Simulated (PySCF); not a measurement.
H2SOF2: geometry relaxation

The run: geometry relaxation of H2SOF2. Method and program: PBE0-D3(BJ)/def2-TZVPD geometry optimisation, gas phase (PySCF 2.14.0).

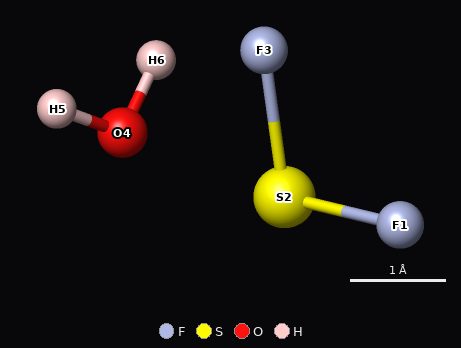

The starting structure (ball-and-stick view, seen at a tilt; atoms are numbered from 1 in the order of the input). Bond lengths as drawn: F–S 1.65 Å and H–O 0.93 to 0.96 Å.

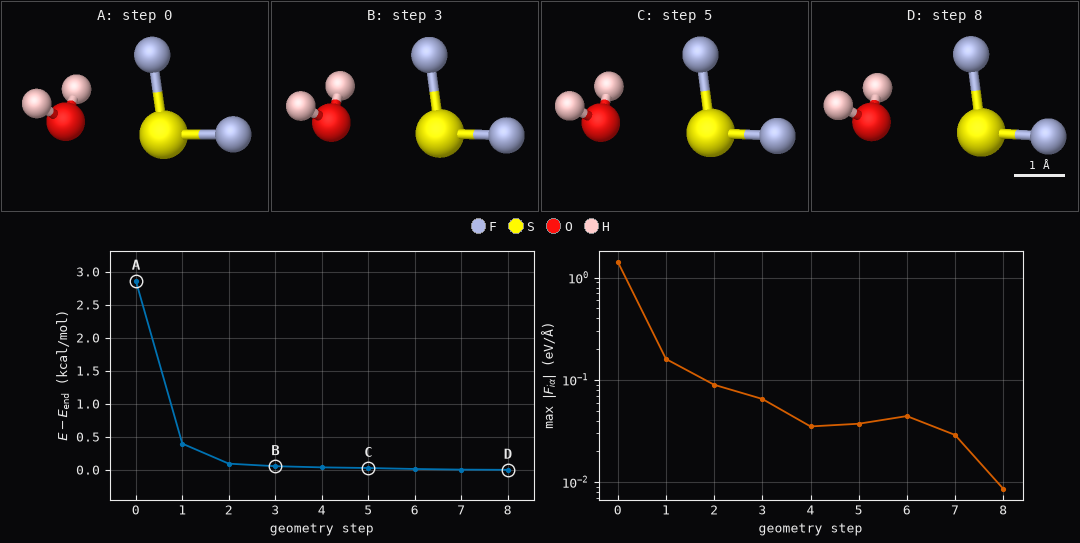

Frames of the relaxation (ball-and-stick view, seen at a tilt) above the curves, on which the letters mark them (steps are counted from 0).

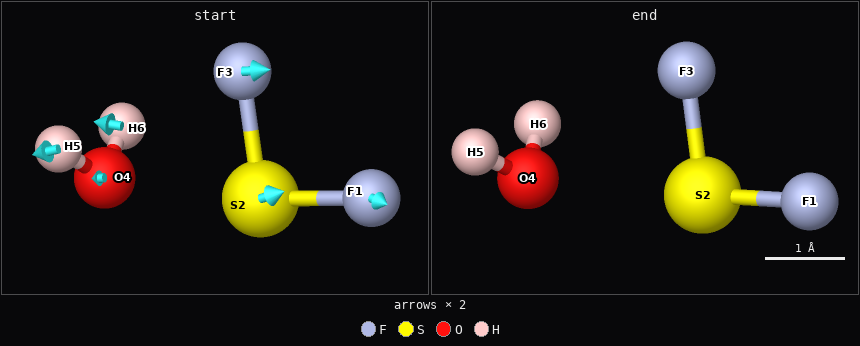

Before (left) and after (right) the relaxation, at one scale (ball-and-stick view, seen at a tilt). The teal arrows give the displacements, magnified 2 times. Over 8 geometry steps the energy falls by 2.86 kcal/mol. The largest force component goes from 1.4 to 0.0086 eV/Å. The largest moves after the best rigid fit, 0.21 Å, are those of H5 and H6. Largest moves by element: H 0.21 Å, F 0.19 Å, S 0.19 Å, O 0.10 Å. Distances before and after: F1–S2 1.652 → 1.606 Å, S2–F3 1.645 → 1.602 Å, O4–H6 0.931 → 0.962 Å, O4–H5 0.956 → 0.962 Å. Among the angles that change: H5–O4–H6 109.6° → 105.3°, F1–S2–F3 93.2° → 96.2°. (Atoms are counted from 1 in the order of the input.)

The input that produced these results follows, with the program's output.

## Input
```
{"job": {"xc": "PBE0", "basis": "def2-TZVPD", "d3": "d3bj", "grid": 2, "kind": "geom", "shake": 0.01}, "charge": 0, "multiplicity": 1, "parts": [{"atoms": "0-2", "charge": 0, "multiplicity": 1}, {"atoms": "3-5", "charge": 0, "multiplicity": 1}]}
F     -1.023421    -0.492646    -0.311565
S      0.176012     0.642539    -0.281826
F      0.929099    -0.054923     1.004215
O      2.003358     2.086974    -0.060783
H      1.898441     2.401369     0.836004
H      2.734271     1.511496    -0.105935
```

The first line tells a small driver script what to run in PySCF; the rest is the geometry in Å.

Launch command:
```bash
OMP_NUM_THREADS=1 python <driver script> task.json out
```

## Output
```
step   0  E = -673.98946798  max force = 0.027768
step   1  E = -673.99339803  max force = 0.003112
step   2  E = -673.99388122  max force = 0.001741
step   3  E = -673.99394265  max force = 0.001264
step   4  E = -673.99397055  max force = 0.000682
step   5  E = -673.99398617  max force = 0.000724
step   6  E = -673.99400947  max force = 0.000860
step   7  E = -673.99402469  max force = 0.000563
step   8  E = -673.99403008  max force = 0.000167
optimisation converged
```

## Trajectory as extended XYZ (Å, eV, eV/Å), 9 frames, from step=0 to step=8
```
6
Properties=species:S:1:pos:R:3:forces:R:3 step=0 energy=-18340.18759
F    -1.0234   -0.4926   -0.3116    0.6141   0.7012  -0.0284
S     0.1760    0.6425   -0.2818   -0.4660  -1.3283   0.6685
F     0.9291   -0.0549    1.0042   -0.3852   0.3669  -0.6742
O     2.0034    2.0870   -0.0608   -1.4183   1.2840  -0.4378
H     1.8984    2.4014    0.8360    0.2274  -0.0130   0.3039
H     2.7343    1.5115   -0.1059    1.4279  -1.0108   0.1680
6
Properties=species:S:1:pos:R:3:forces:R:3 step=1 energy=-18340.29453
F    -1.1347   -0.3987   -0.3037   -0.0889  -0.1323   0.0287
S     0.1122    0.6107   -0.2301   -0.1456   0.1101  -0.1600
F     0.9308   -0.2171    0.8733    0.0414  -0.0800   0.0943
O     2.0359    2.1336   -0.0478    0.1053   0.0486   0.0077
H     1.9865    2.4325    0.8644    0.0134   0.0507   0.0512
H     2.7872    1.5342   -0.0761    0.0744   0.0030  -0.0218
6
Properties=species:S:1:pos:R:3:forces:R:3 step=2 energy=-18340.30768
F    -1.1695   -0.4532   -0.2897    0.0045   0.0244  -0.0106
S     0.0523    0.5901   -0.2501    0.0321  -0.0895   0.0697
F     0.9064   -0.2052    0.8565   -0.0653   0.0222  -0.0498
O     2.0795    2.1564   -0.0400   -0.0299   0.0310  -0.0319
H     2.0194    2.4515    0.8737    0.0486  -0.0133  -0.0105
H     2.8300    1.5554   -0.0702    0.0101   0.0252   0.0333
6
Properties=species:S:1:pos:R:3:forces:R:3 step=3 energy=-18340.30935
F    -1.1799   -0.4571   -0.2944    0.0030   0.0235  -0.0141
S     0.0479    0.5780   -0.2465    0.0078  -0.0650   0.0446
F     0.8917   -0.2226    0.8613   -0.0278   0.0274  -0.0289
O     2.0872    2.1688   -0.0421   -0.0160  -0.0153  -0.0025
H     2.0333    2.4602    0.8729    0.0158   0.0157   0.0052
H     2.8378    1.5679   -0.0712    0.0171   0.0137  -0.0044
6
Properties=species:S:1:pos:R:3:forces:R:3 step=4 energy=-18340.31011
F    -1.1922   -0.4597   -0.3021    0.0038   0.0035   0.0002
S     0.0419    0.5659   -0.2428    0.0004  -0.0008  -0.0030
F     0.8777   -0.2356    0.8670   -0.0114  -0.0002   0.0018
O     2.0941    2.1755   -0.0413   -0.0085  -0.0350   0.0213
H     2.0476    2.4691    0.8735    0.0058   0.0173  -0.0056
H     2.8489    1.5800   -0.0741    0.0100   0.0153  -0.0147
6
Properties=species:S:1:pos:R:3:forces:R:3 step=5 energy=-18340.31053
F    -1.1996   -0.4598   -0.3085   -0.0077  -0.0061   0.0002
S     0.0381    0.5599   -0.2412   -0.0001   0.0251  -0.0224
F     0.8641   -0.2443    0.8721    0.0063  -0.0085   0.0200
O     2.0975    2.1755   -0.0389   -0.0103  -0.0372   0.0224
H     2.0590    2.4749    0.8744    0.0050   0.0129  -0.0075
H     2.8590    1.5890   -0.0778    0.0068   0.0138  -0.0127
6
Properties=species:S:1:pos:R:3:forces:R:3 step=6 energy=-18340.31117
F    -1.2112   -0.4567   -0.3214   -0.0157  -0.0139   0.0023
S     0.0331    0.5533   -0.2396    0.0035   0.0442  -0.0361
F     0.8406   -0.2549    0.8826    0.0162  -0.0143   0.0320
O     2.0999    2.1682   -0.0323   -0.0125  -0.0272   0.0119
H     2.0793    2.4821    0.8766    0.0037   0.0057  -0.0023
H     2.8763    1.6030   -0.0858    0.0048   0.0056  -0.0078
6
Properties=species:S:1:pos:R:3:forces:R:3 step=7 energy=-18340.31158
F    -1.2179   -0.4509   -0.3325   -0.0132  -0.0092   0.0018
S     0.0314    0.5525   -0.2396    0.0055   0.0289  -0.0257
F     0.8220   -0.2586    0.8924    0.0116  -0.0062   0.0235
O     2.0987    2.1561   -0.0250   -0.0084  -0.0105   0.0016
H     2.0955    2.4843    0.8788    0.0024  -0.0014   0.0017
H     2.8884    1.6117   -0.0940    0.0020  -0.0017  -0.0029
6
Properties=species:S:1:pos:R:3:forces:R:3 step=8 energy=-18340.31173
F    -1.2186   -0.4460   -0.3369   -0.0052  -0.0015   0.0017
S     0.0326    0.5558   -0.2409    0.0054   0.0057  -0.0086
F     0.8154   -0.2547    0.8979   -0.0002   0.0031   0.0083
O     2.0958    2.1470   -0.0213   -0.0003   0.0022  -0.0032
H     2.1017    2.4812    0.8803    0.0011  -0.0049   0.0027
H     2.8911    1.6119   -0.0990   -0.0007  -0.0046  -0.0009
```

## Summary

| quantity | value |
| --- | --- |
| outcome | converged |
| total energy | −673.994030 hartree |
| dipole moment | 2.75 D |
| point group | C1 |
| hardware | 1 CPU thread, shared host |
| wall time | 1.9 min |
| peak memory | 0.64 GiB |

Hardware: one thread of Arm Neoverse N1. The machine was shared with other jobs.
